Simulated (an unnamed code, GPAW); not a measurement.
# How BaHg2N2 (model structure) absorbs and reflects light

Aim: the dielectric function of BaHg2N2 (model structure), and the optical constants that follow from it. The cell was made here by substitution or stacking, whether or not such a phase is known. It was built so: All Cd replaced by Hg and P replaced by N in the P-3m1 structure of BaCd2P2. The cell is first relaxed with the unnamed code.

Calculated with GPAW 26.7.0; DFT, RPBE, plane-wave PAW (GPAW data sets), scalar-relativistic, RPA, optical limit.

### 1. The starting structure

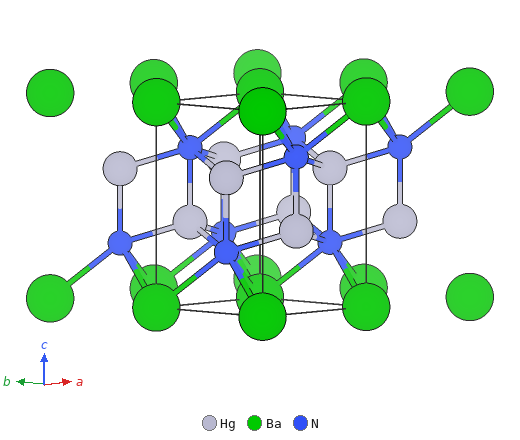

The starting structure, seen from a free direction (mercury light grey, barium green, nitrogen blue). 2×2×1 cells are drawn. Bonds to atoms that aren't drawn are left out. Some periodic images of atoms are drawn too.

### 2. Relaxation

Spectra hang on bond lengths, so the cell is first brought to its minimum.

This step: DFT, RPBE, plane-wave PAW, default files, scalar-relativistic, relaxation (unnamed code).

input.yaml reads:

```yaml
crystal:
  lattice:
    - [3.9025087308, 2.9e-09, 0.0]
    - [-1.9512543679, 3.3796716979, 0.0]
    - [0.0, 0.0, 6.6972471]
  atoms:
    - { symbol: Hg, position: [0.3333333333, 0.6666666667, 0.63031196] }
    - { symbol: Hg, position: [0.6666666667, 0.3333333333, 0.36968804] }
    - { symbol: Ba, position: [0.0, 0.0, 0.0] }
    - { symbol: "N", position: [0.3333333333, 0.6666666667, 0.26842855] }
    - { symbol: "N", position: [0.6666666667, 0.3333333333, 0.73157145] }
kpoints:
  mp_grid: { grid: [7, 7, 4] }
scf:
  occupations: { method: fermi_dirac, width: 0.05 }
hamiltonian:
  xc: rpbe
output:
  forces: true
  stress: true
relax:
  f_tol: 0.02
  max_steps: 50
  cell: {}
```

Run with:

```sh
$ dft run input.yaml --threads 1 --pin off --max-ram 4096MiB --backend cpu --events-out ev --progress --plain --runs-dir out
```

Numbers of over 12 decimals in the logs are rounded to 6 here.

What it wrote:

```text
Engine: dft, aarch64-unknown-linux-gnu
Pseudopotentials: kind: paw
Pseudopotential: Hg, paw, valence charge 20, recommended cutoff 420 eV (normal), Hg.paw
Pseudopotential: Ba, paw, valence charge 10, recommended cutoff 420 eV (normal), Ba.paw
Pseudopotential: N, paw, valence charge 5, recommended cutoff 420 eV (normal), N.paw
Functional definition: RPBE
  parameter kappa = 0.804
  parameter beta = 0.066725
  exchange = rpbe_x(kappa = kappa, mu = beta*pi^2/3)
  correlation = pbe_c(beta = beta)
Crystal: 5 atoms, lattice volume = 88.331 Å³
Basis set: ecut = 420 eV, 1727 PW (Γ), exchange–correlation on 54×54×90 points (8 copies of the dense FFT grid, shifted against one another)
Bands: 36, of which v1, the nominal top of the filled ones, is band 30 counted from 1 (29 counted from 0)
Symmetry: 12 space group operations
Space group: P-3m1 (ITA 164), of the structure as read, at distance tolerance 4.5e-5 Å
k-points: 28 of 196
Non-local potential: Hg, projectors of the file, l = 0: 3, l = 1: 2, l = 2: 2, l = 3: 1
Non-local potential: Ba, projectors of the file, l = 0: 3, l = 1: 2, l = 2: 2, l = 3: 2
Non-local potential: N, projectors of the file, l = 0: 2, l = 1: 2, l = 2: 1
PAW form: soft (Blöchl's): semilocal exchange-correlation on the pseudo side does not see the compensation charge
PAW frozen core: Hg, regenerated for the run's functional, and the local potential with it (the file was generated under x = pbe(κ = 0.804, μ = 0.219515), c = pbe(β = 0.066725))
PAW frozen core: Ba, regenerated for the run's functional, and the local potential with it (the file was generated under x = pbe(κ = 0.804, μ = 0.219515), c = pbe(β = 0.066725))
PAW frozen core: N, regenerated for the run's functional, and the local potential with it (the file was generated under x = pbe(κ = 0.804, μ = 0.219515), c = pbe(β = 0.066725))
PAW one-centre angular grid: Hg, 590 points (default); XC on 64 Gauss nodes
PAW one-centre angular grid: Ba, 194 points (default); XC on 64 Gauss nodes
PAW one-centre angular grid: N, 110 points (default); XC on 64 Gauss nodes
Initial density: superposition of atomic densities (neutral atoms: chi_scale 0, normalization atom), corrected by the library's trained network
Initial wavefunctions: pseudopotential atomic-orbital guess
Functional: x = rpbe, c = pbe(β = 0.066725)
SCF iter   1: F=—  HF=-34383.262415 eV  |F-HF|=—  |Δ(HF+E_count)|=         —  Δρ=4.11e-3  dr2=2.01e-2  ethr=1.77e-3  ⟨swp⟩=7.7  Hψ=4511  notcnv=0
preconditioner: auto → Kerker (q_TF=auto, 2.558 Å⁻¹)  [metal: Δε(μ)=0.041 eV  Ē_g=10.699 eV  σ=0.050 eV  W_gap=0.20  n_scr=22 (ndim 8)  ℏωp=25.6 eV  f_vac=0.008  D(μ)=0.32/eV (n_scr^D=0)]
SCF iter   2: F=—  HF=-34383.259230 eV  |F-HF|=—  |Δ(HF+E_count)|=   3.18e-3  Δρ=2.01e-3  dr2=5.08e-3  ethr=3.35e-5  ⟨swp⟩=2.7  Hψ=2003  notcnv=0  defer=3
SCF iter   3: F=—  HF=-34383.258567 eV  |F-HF|=—  |Δ(HF+E_count)|=   6.64e-4  Δρ=6.14e-4  dr2=7.60e-4  ethr=8.47e-6  ⟨swp⟩=2.1  Hψ=1528  notcnv=0  defer=3
SCF iter   4: F=—  HF=-34383.258519 eV  |F-HF|=—  |Δ(HF+E_count)|=   4.79e-5  Δρ=2.02e-4  dr2=5.40e-5  ethr=1.27e-6  ⟨swp⟩=2.1  Hψ=1541  notcnv=0  defer=3
SCF iter   5: F=—  HF=-34383.258449 eV  |F-HF|=—  |Δ(HF+E_count)|=   6.97e-5  Δρ=7.81e-5  dr2=8.15e-6  ethr=9.00e-8  ⟨swp⟩=2.0  Hψ=1738  notcnv=0  defer=3
SCF iter   6: F=—  HF=-34383.258463 eV  |F-HF|=—  |Δ(HF+E_count)|=   1.36e-5  Δρ=2.01e-5  dr2=4.91e-7  ethr=1.36e-8  ⟨swp⟩=2.0  Hψ=1705  notcnv=0  defer=3
SCF iter   7: F=—  HF=-34383.258464 eV  |F-HF|=—  |Δ(HF+E_count)|=   1.35e-6  Δρ=7.12e-6  dr2=1.64e-7  ethr=1.67e-10  ⟨swp⟩=5.9  Hψ=4436  notcnv=0
SCF iter   8: F=-34383.258464 eV  HF=-34383.258464 eV  |F-HF|=2.83e-8  |Δ(HF+E_count)|=   5.79e-8  Δρ=3.31e-6  dr2=3.92e-8  ethr=1.67e-10  ⟨swp⟩=4.2  Hψ=3640  notcnv=0
SCF 1 converged in 8 iterations: F = -34383.258464 eV  dr2 = 3.92e-8
  greatest PAW one-centre occupation: 1.000 electrons in one spin orbital (limit 2), on the Hg atom at site 1 (counted from 0), in its partial waves of l = 0
relax step   1: F+E_penalty+E_count = -34383.25846406 eV  Δ(F+E_penalty+E_count) = +0.000e0 eV  max|allowed force component| = 1.162e0 eV/Å  Δτ_max = 0.0000 Å  P = +13.022 GPa  Ω = 88.331 Å³  (8 SCF iters, dr2 threshold 1.00e-7 eV, accepted)
Crystal: 5 atoms, lattice volume = 100.916 Å³
Basis set: ecut = 420 eV, 1967 PW (Γ), exchange–correlation on 54×54×90 points (8 copies of the dense FFT grid, shifted against one another)
Initial density: handed on by an earlier stage of this run
Initial wavefunctions: those handed on with the density
iter 1 solved again at ethr=2.37e-3 eV; its pass at ethr=3.10e-3 eV (dr2=1.42e0 eV) is discarded
SCF iter   1: F=—  HF=-34384.115792 eV  |F-HF|=—  |Δ(HF+E_count)|=         —  Δρ=2.23e-2  dr2=1.42e0  ethr=2.37e-3  ⟨swp⟩=1.5  Hψ=6266  notcnv=0
preconditioner: auto → LDOS  [insulator: Δε(μ)=0.115 eV  Ē_g=10.289 eV  σ=0.050 eV  W_gap=0.52  n_scr=22 (ndim 8)  ℏωp=24.0 eV  f_vac=0.030  D(μ)=0.49/eV (n_scr^D=2)  ε∞_Penn≈6.4  β→1.0]
SCF iter   2: F=—  HF=-34385.014362 eV  |F-HF|=—  |Δ(HF+E_count)|=   8.99e-1  Δρ=3.66e-2  dr2=5.34e0  ethr=2.37e-3  ⟨swp⟩=4.9  Hψ=2808  notcnv=0  defer=14  recentre
SCF iter   3: F=—  HF=-34383.810903 eV  |F-HF|=—  |Δ(HF+E_count)|=    1.20e0  Δρ=3.08e-3  dr2=1.84e-2  ethr=2.37e-3  ⟨swp⟩=3.9  Hψ=2296  notcnv=0  defer=33
SCF iter   4: F=—  HF=-34383.803172 eV  |F-HF|=—  |Δ(HF+E_count)|=   7.73e-3  Δρ=1.39e-3  dr2=1.62e-3  ethr=3.06e-5  ⟨swp⟩=3.3  Hψ=2813  notcnv=0  defer=32
SCF iter   5: F=—  HF=-34383.803094 eV  |F-HF|=—  |Δ(HF+E_count)|=   7.83e-5  Δρ=3.61e-4  dr2=4.41e-5  ethr=2.70e-6  ⟨swp⟩=2.1  Hψ=1700  notcnv=0  defer=32
SCF iter   6: F=—  HF=-34383.803221 eV  |F-HF|=—  |Δ(HF+E_count)|=   1.28e-4  Δρ=6.03e-5  dr2=2.90e-6  ethr=7.34e-8  ⟨swp⟩=2.1  Hψ=1816  notcnv=0  defer=32
SCF iter   7: F=-34383.803225 eV  HF=-34383.803226 eV  |F-HF|=1.98e-7  |Δ(HF+E_count)|=   4.12e-6  Δρ=1.62e-5  dr2=2.63e-7  ethr=8.33e-10  ⟨swp⟩=5.9  Hψ=4873  notcnv=0
SCF 2 converged in 7 iterations: F = -34383.803225 eV  dr2 = 2.63e-7
relax step   2: F+E_penalty+E_count = -34383.80322534 eV  Δ(F+E_penalty+E_count) = -5.448e-1 eV  max|allowed force component| = 3.208e-1 eV/Å  Δτ_max = 0.0942 Å  P = -0.601 GPa  Ω = 100.916 Å³  energy of the carried Pulay correction = -1.514e-2 eV  (7 SCF iters, dr2 threshold 5.00e-7 eV, accepted)
Crystal: 5 atoms, lattice volume = 99.688 Å³
Basis set: ecut = 420 eV, 1955 PW (Γ), exchange–correlation on 54×54×90 points (8 copies of the dense FFT grid, shifted against one another)
iter 1 solved again at ethr=1.28e-5 eV; its pass at ethr=3.10e-3 eV (dr2=7.68e-3 eV) is discarded
SCF iter   1: F=—  HF=-34383.835703 eV  |F-HF|=—  |Δ(HF+E_count)|=         —  Δρ=3.46e-3  dr2=7.90e-3  ethr=1.28e-5  ⟨swp⟩=3.5  Hψ=5635  notcnv=0
preconditioner: auto → LDOS  [metal: Δε(μ)=0.100 eV  Ē_g=10.047 eV  σ=0.050 eV  W_gap=0.46  n_scr=22 (ndim 8)  ℏωp=24.1 eV  f_vac=0.021  D(μ)=0.52/eV (n_scr^D=2)  β→1.0]
SCF iter   2: F=—  HF=-34383.837717 eV  |F-HF|=—  |Δ(HF+E_count)|=   2.01e-3  Δρ=3.04e-3  dr2=1.37e-2  ethr=1.28e-5  ⟨swp⟩=3.0  Hψ=2034  notcnv=0
SCF iter   3: F=—  HF=-34383.834702 eV  |F-HF|=—  |Δ(HF+E_count)|=   3.01e-3  Δρ=6.94e-4  dr2=7.66e-4  ethr=1.28e-5  ⟨swp⟩=2.5  Hψ=1866  notcnv=0
SCF iter   4: F=—  HF=-34383.834561 eV  |F-HF|=—  |Δ(HF+E_count)|=   1.41e-4  Δρ=1.69e-4  dr2=5.16e-5  ethr=1.28e-6  ⟨swp⟩=2.1  Hψ=1780  notcnv=0
SCF iter   5: F=—  HF=-34383.834654 eV  |F-HF|=—  |Δ(HF+E_count)|=   9.35e-5  Δρ=5.38e-5  dr2=3.59e-6  ethr=8.60e-8  ⟨swp⟩=2.0  Hψ=1805  notcnv=0
SCF iter   6: F=-34383.834655 eV  HF=-34383.834655 eV  |F-HF|=1.59e-7  |Δ(HF+E_count)|=   5.60e-7  Δρ=1.58e-5  dr2=1.61e-7  ethr=8.33e-10  ⟨swp⟩=4.7  Hψ=5033  notcnv=0
SCF 3 converged in 6 iterations: F = -34383.834655 eV  dr2 = 1.61e-7
relax step   3: F+E_penalty+E_count = -34383.83465521 eV  Δ(F+E_penalty+E_count) = -3.143e-2 eV  max|allowed force component| = 1.444e-1 eV/Å  Δτ_max = 0.0494 Å  P = +0.021 GPa  Ω = 99.688 Å³  energy of the carried Pulay correction = -1.375e-2 eV  (6 SCF iters, dr2 threshold 5.00e-7 eV, accepted)
[... from here on, the SCF cycles and remarks between the steps are left out ...]
relax step   4: F+E_penalty+E_count = -34383.84110141 eV  Δ(F+E_penalty+E_count) = -6.446e-3 eV  max|allowed force component| = 1.253e-1 eV/Å  Δτ_max = 0.0431 Å  P = -1.006 GPa  Ω = 100.987 Å³  energy of the carried Pulay correction = -1.522e-2 eV  (6 SCF iters, dr2 threshold 5.00e-7 eV, accepted)
relax step   5: F+E_penalty+E_count = -34383.84937668 eV  Δ(F+E_penalty+E_count) = -8.275e-3 eV  max|allowed force component| = 4.314e-2 eV/Å  Δτ_max = 0.0112 Å  P = -0.131 GPa  Ω = 99.696 Å³  energy of the carried Pulay correction = -1.376e-2 eV  (5 SCF iters, dr2 threshold 5.00e-7 eV, accepted)
relax step   6: F+E_penalty+E_count = -34383.85051367 eV  Δ(F+E_penalty+E_count) = -1.137e-3 eV  max|allowed force component| = 2.001e-2 eV/Å  Δτ_max = 0.0066 Å  P = -0.009 GPa  Ω = 99.558 Å³  energy of the carried Pulay correction = -1.360e-2 eV  (6 SCF iters, dr2 threshold 1.30e-7 eV, accepted)
relax step   7: F+E_penalty+E_count = -34383.85064402 eV  Δ(F+E_penalty+E_count) = -1.304e-4 eV  max|allowed force component| = 3.506e-4 eV/Å  Δτ_max = 0.0052 Å  P = +0.000 GPa  Ω = 99.568 Å³  energy of the carried Pulay correction = -1.361e-2 eV  (6 SCF iters, dr2 threshold 2.50e-8 eV, accepted)
relax step   8: F+E_penalty+E_count = -34383.87358980 eV  Δ(F+E_penalty+E_count) = -2.295e-2 eV  max|allowed force component| = 1.675e-3 eV/Å  Δτ_max = 0.0000 Å  P = +0.288 GPa  Ω = 99.568 Å³  stress off target by 3.98e-1 GPa  SCF on the basis re-selected at this cell (its energy is not comparable with the rows above)  (8 SCF iters)
relax step   9: F+E_penalty+E_count = -34383.87361606 eV  Δ(F+E_penalty+E_count) = -2.626e-5 eV  max|allowed force component| = 1.076e-3 eV/Å  Δτ_max = 0.0026 Å  P = +0.020 GPa  Ω = 99.994 Å³  energy of the carried Pulay correction = -4.992e-4 eV  (5 SCF iters, dr2 threshold 3.96e-7 eV, accepted)
relax step  10: F+E_penalty+E_count = -34383.87358345 eV  Δ(F+E_penalty+E_count) = +3.261e-5 eV  max|allowed force component| = 2.810e-4 eV/Å  Δτ_max = 0.0003 Å  P = +0.000 GPa  Ω = 100.028 Å³  energy of the carried Pulay correction = -5.429e-4 eV  (5 SCF iters, dr2 threshold 6.64e-9 eV, accepted)
iter 1 solved again at ethr=1.61e-6 eV; its pass at ethr=3.10e-3 eV (dr2=9.65e-4 eV) is discarded
SCF iter   1: F=—  HF=-34383.873829 eV  |F-HF|=—  |Δ(HF+E_count)|=         —  Δρ=1.35e-4  dr2=4.63e-7  ethr=1.61e-6  ⟨swp⟩=3.1  Hψ=6569  notcnv=0
eigensolver tolerance schedule: the retry pair's looser diagonalisation over-reported the residual by 2083.79 of it (diagonalisation noise at an unbounded share of the residual, at the tolerance the schedule requests for it); recorded, not acted on — ethr = c·dr2/N_el stays at c = 1.0e-1
preconditioner: auto → LDOS  [metal: Δε(μ)=0.075 eV  Ē_g=10.024 eV  σ=0.050 eV  W_gap=0.36  n_scr=22 (ndim 8)  ℏωp=24.1 eV  f_vac=0.019  D(μ)=0.53/eV (n_scr^D=2)  β→1.0]
SCF iter   2: F=—  HF=-34383.874118 eV  |F-HF|=—  |Δ(HF+E_count)|=   2.90e-4  Δρ=1.54e-5  dr2=2.94e-7  ethr=7.72e-10  ⟨swp⟩=3.8  Hψ=2334  notcnv=0
SCF iter   3: F=—  HF=-34383.874118 eV  |F-HF|=—  |Δ(HF+E_count)|=   2.20e-7  Δρ=1.19e-5  dr2=1.68e-7  ethr=4.89e-10  ⟨swp⟩=2.0  Hψ=1619  notcnv=0
SCF iter   4: F=—  HF=-34383.874118 eV  |F-HF|=—  |Δ(HF+E_count)|=   1.44e-7  Δρ=4.74e-6  dr2=2.62e-8  ethr=2.80e-10  ⟨swp⟩=2.0  Hψ=1243  notcnv=0
SCF iter   5: F=—  HF=-34383.874118 eV  |F-HF|=—  |Δ(HF+E_count)|=   2.15e-8  Δρ=1.00e-6  dr2=1.59e-9  ethr=4.37e-11  ⟨swp⟩=2.0  Hψ=1569  notcnv=0
SCF iter   6: F=-34383.874118 eV  HF=-34383.874118 eV  |F-HF|=0.00e0  |Δ(HF+E_count)|=   1.07e-9  Δρ=1.46e-7  dr2=1.81e-11  ethr=1.00e-12  ⟨swp⟩=3.8  Hψ=4589  notcnv=0
SCF 11 converged in 6 iterations: F = -34383.874118 eV  dr2 = 1.81e-11
relax step  11: F+E_penalty+E_count = -34383.87411836 eV  Δ(F+E_penalty+E_count) = -5.349e-4 eV  max|allowed force component| = 1.959e-4 eV/Å  Δτ_max = 0.0000 Å  P = +0.003 GPa  Ω = 100.028 Å³  stress off target by 1.05e-2 GPa  SCF on the basis re-selected at this cell (its energy is not comparable with the rows above)  (6 SCF iters)
basis re-selected at this cell: Δ(F+E_penalty+E_count) = -5.349e-4 eV, ΔP = +0.002 GPa vs the last step (what re-selecting the basis moved, of the pressure what is left beyond the Pulay correction that the steps carried, after the strain that the cell walked since its last selection, with what the two solves' SCF thresholds leave and, on support functions, any second-order correction that the steps lacked; it is no m [...]
SCF converged after 6 iterations
Free energy (F): -34383.874118 eV
Harris-Foulkes:  -34383.874118 eV  (|F-HF|=0.00e0)
Internal energy: -34383.869420 eV  (E = F + TS)
E sigma→0 (E₀):  -34383.871769 eV
Entropy (-TS):   -0.004698 eV (-0.940 meV/atom)
Fermi energy:    11.315373 eV
--- Per-component energies (eV) ---
  E_band       = -848.834184
  E_kinetic    = 1623.869607
  E_local      = -7002.569619  (includes V_loc(G=0)·N_el)
  E_nonlocal   = 292.111494
  E_hartree    = 2998.208793
  E_xc         = -728.022669
  E_vxc        = -809.578936  (∫ρ·V_xc dr)
  E_paw        = -25406.826547  (= ΣΔE_a)
  E_vpaw       = -949.086143  (= ΣTr[D̂ρ^β])
  E_aug_tail   = 0.001998  (compensation charges beyond the density's cutoff)
  E_ewald      = -6160.441161
  E_core_change = -0.201316  (= ΣΔE_core)
  E_smearing   = -0.004698  (= −TS)
  E_closure    = -0.000000  (closes the sum)
  Σ components = -34383.874118   (vs F -34383.874118, Δ=0.00e0)
--- Forces (eV/Å), atoms counted from 1 ---
  atom   1  Hg    -0.00000000     0.00000000    -0.00003983
  atom   2  Hg     0.00000000    -0.00000000     0.00003983
  atom   3  Ba     0.00000000    -0.00000000     0.00000000
  atom   4  N     -0.00000000     0.00000000    -0.00019591
  atom   5  N      0.00000000     0.00000000     0.00019591
  max |Σ_I F_I| component: 2.71e-20 eV/Å
--- Stress (GPa, compression-positive) ---
       -0.001364       0.000000       0.000000
        0.000000      -0.001364      -0.000000
        0.000000      -0.000000       0.010517
  P = ⅓ Tr σ = 0.0026 GPa (0.026 kbar)
--- Relaxed structure (9 steps of the walk, 9 accepted, 2 SCFs on fresh bases) ---
  F+E_penalty+E_count = -34383.87411836 eV   max|allowed force component| = 1.959e-4 eV/Å   (the final SCF, on the basis selected at the relaxed cell)
  cell:  # Å, volume = 100.0282 Å³
    - [4.028505, 2.9867907527661e-9, 1.1879211248531435e-17]
    - [-2.014252, 3.488787, 0]
    - [2.038637669730659e-17, 1.177008007399108e-17, 7.117113]
  atoms:
    - { symbol: Hg, position: [0.333333, 0.666667, 0.646003] }
    - { symbol: Hg, position: [0.666667, 0.333333, 0.353997] }
    - { symbol: Ba, position: [0, 0, 0] }
    - { symbol: N, position: [0.333333, 0.666667, 0.246058] }
    - { symbol: N, position: [0.666667, 0.333333, 0.753942] }
```

Run time: 53 s. Hardware: 1 thread of Arm Neoverse V1, shared host; peak memory 0.41 GiB.

The steps of the relaxation:

```csv
step,energy less that of the first step (eV),largest force component (eV/Å),pressure (GPa),volume (Å³)
1,0.0000,1.1620,13.02,88.33
2,-0.5448,0.3208,-0.60,100.92
3,-0.5762,0.1444,0.02,99.69
4,-0.5826,0.1253,-1.01,100.99
5,-0.5909,0.0431,-0.13,99.70
6,-0.5920,0.0200,-0.01,99.56
7,-0.5922,0.0004,0.00,99.57
8*,-0.6151,0.0017,0.29,99.57
9,-0.6152,0.0011,0.02,99.99
10,-0.6151,0.0003,0.00,100.03
11*,-0.6157,0.0002,0.00,100.03
```

Relaxation steps marked * repeat the geometry before them on a plane-wave basis chosen anew for their cell, so energy and pressure can jump there.

The run keeps the 12 symmetry operations that it works with, so distortions that break them were not tested.

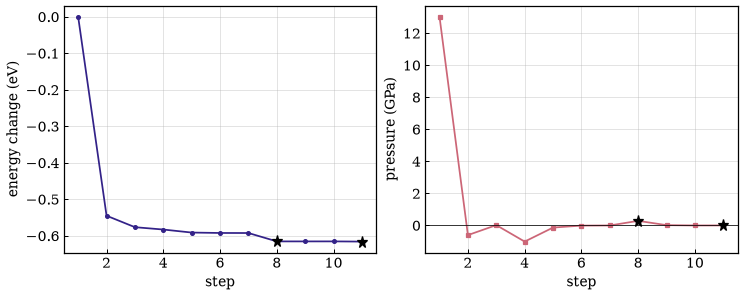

Energy and pressure along the relaxation. Stars mark steps on a basis chosen anew.

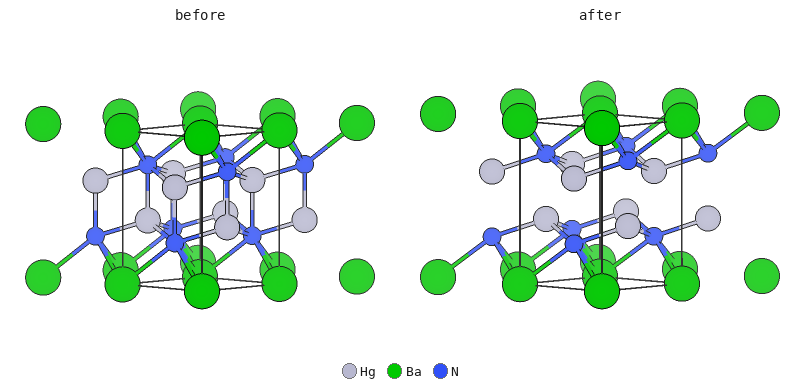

Before and after, at one scale. Bonds to atoms that aren't drawn are left out.

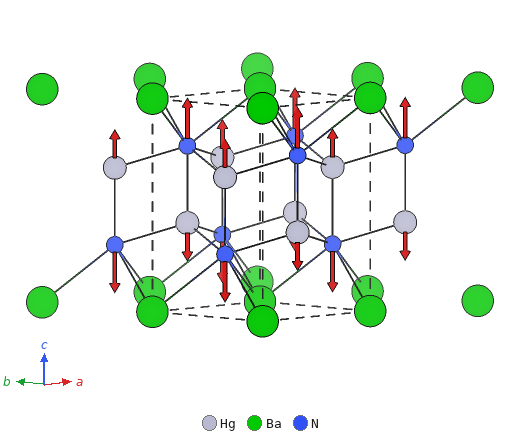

Displacements in the relaxation, exaggerated, measured against the changing cell; the longest in the cell stands for 0.16 Å. Bonds to atoms that aren't drawn are left out. 2×2×1 cells are drawn. Some periodic images of atoms are drawn too.

```csv
"conventional cell, symmetrised",before,after,change
a (Å),3.903,4.029,+3.2 %
b (Å),3.903,4.029,+3.2 %
c (Å),6.697,7.117,+6.3 %
volume (Å³/atom),17.67,20.01,+13.2 %
```

The atoms that moved most (Å, as changes of fractional coordinates times the final cell):

```csv
atom,dx,dy,dz,length
N5,0.000,0.000,0.159,0.159
N4,0.000,0.000,-0.159,0.159
Hg1,0.000,0.000,0.112,0.112
Hg2,0.000,0.000,-0.112,0.112
```

The relaxed structure:

```cif
data_structure
_symmetry_space_group_name_H-M 'P 1'
_symmetry_Int_Tables_number 1
_cell_length_a 4.0285
_cell_length_b 4.0285
_cell_length_c 7.1171
_cell_angle_alpha 90.000
_cell_angle_beta 90.000
_cell_angle_gamma 120.000
_cell_volume 100.03
loop_
_atom_site_label
_atom_site_type_symbol
_atom_site_fract_x
_atom_site_fract_y
_atom_site_fract_z
_atom_site_occupancy
Hg1 Hg 0.33333 0.66667 0.64600 1
Hg2 Hg 0.66667 0.33333 0.35400 1
Ba3 Ba 0.00000 0.00000 0.00000 1
N4 N 0.33333 0.66667 0.24606 1
N5 N 0.66667 0.33333 0.75394 1
```

The relaxation ends with a largest force component of 2.0e-4 eV/Å and a pressure of 0.00 GPa.

[end of part 1 of 3]

[Machine, clock and banner lines and Python warnings are left out of the logs.]

[Logs are printed without paths, hosts, clocks, repeated set-up lines and the standing remarks that a program may print on its own settings, such as how far it seeks lower states.]

[Hosts, paths, dates, database ids (printed as entryN), source tags and the programs' standing remarks are cut or masked in the printed files.]
